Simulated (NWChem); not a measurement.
**CH5ClO2Si2: single-point calculation**

System: CH5ClO2Si2.
Method: SVWN5/6-31G*, RKS (NWChem 7.2.2).

The geometry comes from this level: PBE0-D4/def2-TZVP.

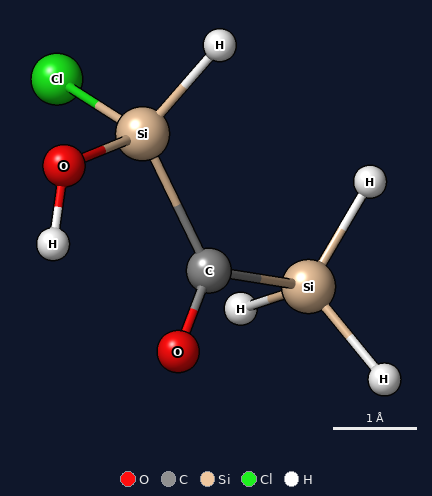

Figure 1. The input geometry (ball-and-stick view, seen at a tilt).

## The input
```
START input
memory 8000 mb
GEOMETRY noautosym nocenter noautoz
   O    -0.006200   -1.737000    0.477400
   C     0.132300   -0.618600    0.016000
   Si    0.611300   -0.386100   -1.845600
   Si   -0.282900    0.815800    1.240900
   O    -0.657300    0.090100    2.645700
   Cl   -1.867600    1.795300    0.376400
   H     1.504400   -1.497500   -2.251600
   H    -0.645100   -0.402900   -2.636100
   H     1.283800    0.929100   -2.007000
   H     0.783200    1.816000    1.450400
   H    -0.790400   -0.861300    2.554100
END
BASIS spherical
   * library 6-31G*
END
DFT
   xc slater vwn_5
   grid fine
   convergence energy 1e-08
   iterations 100
   mulliken
   noprint "final vectors analysis"
END
TASK dft
```

Machine: 16 threads of Arm Neoverse N1, 90 GiB of memory available, host not shared.

Launched with:
```bash
export OMP_NUM_THREADS=16
nwchem input.nw > input.out
```

## What the program printed
```
Northwest Computational Chemistry Package (NWChem) 7.2.2
             --------------------------------------------------------

           Job information
           ---------------

    nwchem branch   = 7.2.2
    use scalapack   = T
    input           = input.nw
    prefix          = input.
    data base       = ./input.db
    status          = startup
    nproc           =        1

           Memory information
           ------------------

    heap     =  262143998 doubles =   2000.0 Mbytes
    stack    =  262143995 doubles =   2000.0 Mbytes
    global   =  524288000 doubles =   4000.0 Mbytes (distinct from heap & stack)
    total    = 1048575993 doubles =   8000.0 Mbytes
    verify   = yes
    hardfail = no

           Directory information
           ---------------------

  0 permanent = .
  0 scratch   = .

                                NWChem Input Module
                                -------------------

 Scaling coordinates for geometry "geometry" by  1.889725989
 (inverse scale =  0.529177249)

                             Geometry "geometry" -> ""
                             -------------------------

 Output coordinates in angstroms (scale by  1.889725989 to convert to a.u.)

  No.       Tag          Charge          X              Y              Z
 ---- ---------------- ---------- -------------- -------------- --------------
    1 O                    8.0000    -0.00620000    -1.73700000     0.47740000
    2 C                    6.0000     0.13230000    -0.61860000     0.01600000
    3 Si                  14.0000     0.61130000    -0.38610000    -1.84560000
    4 Si                  14.0000    -0.28290000     0.81580000     1.24090000
    5 O                    8.0000    -0.65730000     0.09010000     2.64570000
    6 Cl                  17.0000    -1.86760000     1.79530000     0.37640000
    7 H                    1.0000     1.50440000    -1.49750000    -2.25160000
    8 H                    1.0000    -0.64510000    -0.40290000    -2.63610000
    9 H                    1.0000     1.28380000     0.92910000    -2.00700000
   10 H                    1.0000     0.78320000     1.81600000     1.45040000
   11 H                    1.0000    -0.79040000    -0.86130000     2.55410000

      Atomic Mass
      -----------

      O                 15.994910
      C                 12.000000
      Si                27.976930
      Cl                34.968850
      H                  1.007825

 Effective nuclear repulsion energy (a.u.)     428.1276983705

            Nuclear Dipole moment (a.u.)
            ----------------------------
        X                 Y               Z
 ---------------- ---------------- ----------------
   -55.8034194702    37.1000454708    38.0280899038

            XYZ format geometry
            -------------------
    11
 geometry
 O                    -0.00620000    -1.73700000     0.47740000
 C                     0.13230000    -0.61860000     0.01600000
 Si                    0.61130000    -0.38610000    -1.84560000
 Si                   -0.28290000     0.81580000     1.24090000
 O                    -0.65730000     0.09010000     2.64570000
 Cl                   -1.86760000     1.79530000     0.37640000
 H                     1.50440000    -1.49750000    -2.25160000
 H                    -0.64510000    -0.40290000    -2.63610000
 H                     1.28380000     0.92910000    -2.00700000
 H                     0.78320000     1.81600000     1.45040000
 H                    -0.79040000    -0.86130000     2.55410000

 ==============================================================================
                                internuclear distances
 ------------------------------------------------------------------------------
       center one      |      center two      | atomic units |  angstroms
 ------------------------------------------------------------------------------
    2 C                |   1 O                |     2.30119  |     1.21774
    3 Si               |   2 C                |     3.65898  |     1.93625
    4 Si               |   2 C                |     3.64980  |     1.93139
    5 O                |   4 Si               |     3.07060  |     1.62489
    6 Cl               |   4 Si               |     3.88110  |     2.05379
    7 H                |   3 Si               |     2.80143  |     1.48246
    8 H                |   3 Si               |     2.80528  |     1.48449
    9 H                |   3 Si               |     2.80804  |     1.48595
   10 H                |   4 Si               |     2.79070  |     1.47677
   11 H                |   5 O                |     1.82363  |     0.96502
 ------------------------------------------------------------------------------
                         number of included internuclear distances:         10
 ==============================================================================

 ==============================================================================
                                 internuclear angles
 ------------------------------------------------------------------------------
        center 1       |       center 2       |       center 3       |  degrees
 ------------------------------------------------------------------------------
    1 O                |   2 C                |   3 Si               |   120.18
    1 O                |   2 C                |   4 Si               |   114.67
    3 Si               |   2 C                |   4 Si               |   125.01
    2 C                |   3 Si               |   7 H                |   108.80
    2 C                |   3 Si               |   8 H                |   107.53
    2 C                |   3 Si               |   9 H                |   108.82
    7 H                |   3 Si               |   8 H                |   110.83
    7 H                |   3 Si               |   9 H                |   111.17
    8 H                |   3 Si               |   9 H                |   109.59
    2 C                |   4 Si               |   5 O                |   105.44
    2 C                |   4 Si               |   6 Cl               |   104.66
    2 C                |   4 Si               |  10 H                |   115.96
    5 O                |   4 Si               |   6 Cl               |   113.52
    5 O                |   4 Si               |  10 H                |   110.25
    6 Cl               |   4 Si               |  10 H                |   107.08
    4 Si               |   5 O                |  11 H                |   112.96
 ------------------------------------------------------------------------------
                            number of included internuclear angles:         16
 ==============================================================================

 Summary of "ao basis" -> "" (spherical)
 ------------------------------------------------------------------------------
       Tag                 Description            Shells   Functions and Types
 ---------------- ------------------------------  ------  ---------------------
 *                           6-31G*                   on all atoms

                                 NWChem DFT Module
                                 -----------------

                      Basis "ao basis" -> "ao basis" (spherical)
                      -----
  [basis functions not shown]

 Summary of "ao basis" -> "ao basis" (spherical)
 ------------------------------------------------------------------------------
       Tag                 Description            Shells   Functions and Types
 ---------------- ------------------------------  ------  ---------------------
 O                           6-31G*                  6       14   3s2p1d
 C                           6-31G*                  6       14   3s2p1d
 Si                          6-31G*                  8       18   4s3p1d
 Cl                          6-31G*                  8       18   4s3p1d
 H                           6-31G*                  2        2   2s

 Summary of "ao basis" -> "ao basis" (spherical)
 ------------------------------------------------------------------------------
       Tag                 Description            Shells   Functions and Types
 ---------------- ------------------------------  ------  ---------------------
 O                           6-31G*                  6       14   3s2p1d
 C                           6-31G*                  6       14   3s2p1d
 Si                          6-31G*                  8       18   4s3p1d
 Cl                          6-31G*                  8       18   4s3p1d
 H                           6-31G*                  2        2   2s

  Caching 1-el integrals
  itol2e modified to match energy
  convergence criterion.
  tol_rho modified to match energy
  convergence criterion.

            General Information
            -------------------
          SCF calculation type: DFT
          Wavefunction type:  closed shell.
          No. of atoms     :    11
          No. of electrons :    72
           Alpha electrons :    36
            Beta electrons :    36
          Charge           :     0
          Spin multiplicity:     1
          Use of symmetry is: off; symmetry adaption is: off
          Maximum number of iterations: 100
          AO basis - number of functions:   106
                     number of shells:    52
          Convergence on energy requested:  1.00D-08
          Convergence on density requested:  1.00D-05
          Convergence on gradient requested:  5.00D-04

              XC Information
              --------------
                        Slater Exchange Functional  1.000 local
                      VWN V Correlation Functional  1.000 local

             Grid Information
             ----------------
          Grid used for XC integration:  fine
          Radial quadrature: Mura-Knowles
          Angular quadrature: Lebedev.
          Tag              B.-S. Rad. Rad. Pts. Rad. Cut. Ang. Pts.
          ---              ---------- --------- --------- ---------
          O                   0.60       70          13.0       590
          C                   0.70       70          10.0       590
          Si                  1.10      123          12.0       770
          Cl                  1.00      123          12.0       770
          H                   0.35       60          13.0       590
          Grid pruning is: on
          Number of quadrature shells:   879
          Spatial weights used:  Erf1

          Convergence Information
          -----------------------
          Convergence aids based upon iterative change in
          total energy or number of iterations.
          Levelshifting, if invoked, occurs when the
          HOMO/LUMO gap drops below (HL_TOL):  1.00D-02
          DIIS, if invoked, will attempt to extrapolate
          using up to (NFOCK): 10 stored Fock matrices.

                    Damping( 0%)  Levelshifting(0.5)       DIIS
                  --------------- ------------------- ---------------
          dE  on:    start            ASAP                start
          dE off:    2 iters        100 iters           100 iters

      Screening Tolerance Information
      -------------------------------
          Density screening/tol_rho:  1.00D-11
          AO Gaussian exp screening on grid/accAOfunc:  18
          CD Gaussian exp screening on grid/accCDfunc:  20
          XC Gaussian exp screening on grid/accXCfunc:  20
          Schwarz screening/accCoul:  1.00D-09

      Superposition of Atomic Density Guess
      -------------------------------------

 Sum of atomic energies:       -1226.74531907

      Non-variational initial energy
      ------------------------------

 Total energy =   -1228.696188
 1-e energy   =   -2548.703968
 2-e energy   =     891.880081
 HOMO         =      -0.230962
 LUMO         =      -0.070362

  WARNING: movecs_in_org=atomic not equal to movecs_in=./input.movecs
   Time after variat. SCF:      1.3

     ---------------------------------------------
      Total Density - Mulliken Population Analysis
     ---------------------------------------------

    Atom       Charge   Shell Charges
 -----------   ------   -------------------------------------------------------
    1 O    8     8.77   2.00  0.96  3.05  0.93  1.81  0.02
    2 C    6     5.60   2.00  0.72  1.50  0.64  0.67  0.06
    3 Si  14    13.68   2.00  2.00  5.97  1.00  1.75  0.31  0.55  0.11
    4 Si  14    12.91   2.00  2.00  5.97  0.90  1.34  0.21  0.28  0.21
    5 O    8     9.01   2.00  0.93  3.15  0.90  2.01  0.01
    6 Cl  17    17.41   2.00  2.00  5.98  1.37  3.71  0.57  1.77  0.01
    7 H    1     1.04   0.47  0.57
    8 H    1     1.03   0.46  0.57
    9 H    1     1.05   0.47  0.59
   10 H    1     1.05   0.47  0.58
   11 H    1     0.44   0.35  0.10
   Time prior to 1st pass:      1.3

 Integral file          = ./input.aoints.0
 Record size in doubles =  65536        No. of integs per rec  =  43688
 Max. records in memory =    503        Max. records in file   = 831281
 No. of bits per label  =      8        No. of bits per value  =     64

 #quartets = 7.347D+05 #integrals = 1.271D+07 #direct =  0.0% #cached =100.0%

 Grid_pts file          = ./input.gridpts.0
 Record size in doubles =  12289        No. of grid_pts per rec  =   3070
 Max. records in memory =    244        Max. recs in file   =   4433145

           Memory utilization after 1st SCF pass:
           Heap Space remaining (MW):      226.18           226175558
          Stack Space remaining (MW):      262.14           262143156

   convergence    iter        energy       DeltaE   RMS-Dens  Diis-err    time
 ---------------- ----- ----------------- --------- --------- ---------  ------
 d= 0,ls=0.0,diis     1  -1225.3062335754 -1.65D+03  2.65D-02  1.82D+00     6.0
 d= 0,ls=0.0,diis     2  -1224.2049887163  1.10D+00  2.08D-02  1.18D+01     6.9
 d= 0,ls=0.0,diis     3  -1225.4554672770 -1.25D+00  5.84D-03  2.95D-01     7.8
 d= 0,ls=0.0,diis     4  -1225.4627061615 -7.24D-03  3.35D-03  2.19D-01     8.7
 d= 0,ls=0.0,diis     5  -1225.4860105156 -2.33D-02  8.46D-04  1.07D-02     9.7
  Resetting Diis
 d= 0,ls=0.0,diis     6  -1225.4869879096 -9.77D-04  3.70D-04  1.21D-03    10.8
 d= 0,ls=0.0,diis     7  -1225.4871643396 -1.76D-04  2.08D-04  6.98D-05    11.8
 d= 0,ls=0.0,diis     8  -1225.4871414319  2.29D-05  1.34D-04  2.50D-04    12.9
 d= 0,ls=0.0,diis     9  -1225.4871730563 -3.16D-05  2.55D-05  2.25D-05    14.0
 d= 0,ls=0.0,diis    10  -1225.4871752372 -2.18D-06  7.97D-06  1.63D-06    15.0
 d= 0,ls=0.0,diis    11  -1225.4871754241 -1.87D-07  1.40D-06  3.87D-08    16.1
 d= 0,ls=0.0,diis    12  -1225.4871754277 -3.58D-09  5.43D-07  3.85D-09    17.1

         Total DFT energy =    -1225.487175427662
      One electron energy =    -2552.109617007637
           Coulomb energy =      987.774831175817
    Exchange-Corr. energy =      -89.280087966319
 Nuclear repulsion energy =      428.127698370477

 Numeric. integr. density =       71.999998466702

     Total iterative time =     15.9s

     ---------------------------------------------
      Total Density - Mulliken Population Analysis
     ---------------------------------------------

    Atom       Charge   Shell Charges
 -----------   ------   -------------------------------------------------------
    1 O    8     8.31   2.00  0.92  2.84  0.96  1.57  0.03
    2 C    6     5.94   2.00  0.70  1.92  0.59  0.67  0.06
    3 Si  14    13.89   2.00  1.99  5.95  1.05  2.04  0.28  0.45  0.13
    4 Si  14    13.53   2.00  1.99  5.95  1.00  1.80  0.16  0.32  0.30
    5 O    8     8.61   2.00  0.89  2.94  0.93  1.83  0.02
    6 Cl  17    17.19   2.00  2.00  5.97  1.41  3.64  0.53  1.63  0.02
    7 H    1     0.99   0.47  0.51
    8 H    1     0.98   0.47  0.51
    9 H    1     1.01   0.48  0.53
   10 H    1     1.00   0.48  0.53
   11 H    1     0.55   0.44  0.11

     -------------------------------------------
      Total Density - Lowdin Population Analysis
     -------------------------------------------

    Atom       Charge   Shell Charges
 -----------   ------   -------------------------------------------------------
    1 O    8     8.13   1.99  0.85  2.70  0.71  1.82  0.06
    2 C    6     6.15   1.98  0.57  1.73  0.48  1.22  0.15
    3 Si  14    13.89   2.00  1.98  5.88  0.74  1.82  0.39  0.93  0.16
    4 Si  14    13.62   2.00  1.97  5.87  0.67  1.60  0.34  0.73  0.43
    5 O    8     8.46   1.99  0.85  2.79  0.71  2.09  0.03
    6 Cl  17    17.13   2.00  1.99  5.91  1.18  3.36  0.65  2.03  0.02
    7 H    1     0.98   0.46  0.52
    8 H    1     0.98   0.46  0.52
    9 H    1     1.00   0.47  0.53
   10 H    1     1.01   0.48  0.53
   11 H    1     0.65   0.42  0.23

 center of mass
 --------------
 x =  -0.85057066 y =   0.55387175 z =   0.58706406

 moments of inertia (a.u.)
 ------------------
        1621.694042490813         400.988417880360         283.619815693383
         400.988417880360        1390.353441051842        -187.845107177153
         283.619815693383        -187.845107177153        1081.538144261888

     Multipole analysis of the density
     ---------------------------------

     L   x y z        total         alpha         beta         nuclear
     -   - - -        -----         -----         ----         -------
     0   0 0 0     -0.000000    -36.000000    -36.000000     72.000000

     1   1 0 0      0.504165     28.153792     28.153792    -55.803419
     1   0 1 0     -0.186426    -18.643236    -18.643236     37.100045
     1   0 0 1     -0.371591    -19.199840    -19.199840     38.028090

     2   2 0 0    -43.122230   -155.072873   -155.072873    267.023517
     2   1 1 0      2.272619    113.822093    113.822093   -225.371567
     2   1 0 1      0.180441     92.454730     92.454730   -184.729019
     2   0 2 0    -44.862112   -200.990025   -200.990025    357.117939
     2   0 1 1     -1.372190    -61.132528    -61.132528    120.892867
     2   0 0 2    -42.950463   -296.715067   -296.715067    550.479672

 Parallel integral file used     291 records with       0 large values

 Task  times  cpu:       17.0s     wall:       17.1s
 Total times  cpu:       17.0s     wall:       17.2s
```

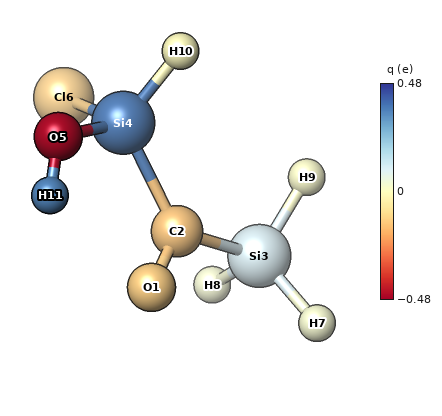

Figure 2. Löwdin charges, as the colour of each atom (ball-and-stick view, seen at a tilt; atoms are numbered from 1 in the order of the input). By element: O −0.46 to −0.13, C −0.15, Si +0.11 to +0.38, Cl −0.13 and H −0.01 to +0.35 e.

## Results in brief

```tsv
quantity	value
outcome	converged
total energy	−1225.487175 hartree
basis functions	106
dipole moment	1.66 D
wall time	17 s (CPU time 17 s)
peak memory	0.24 GiB
```
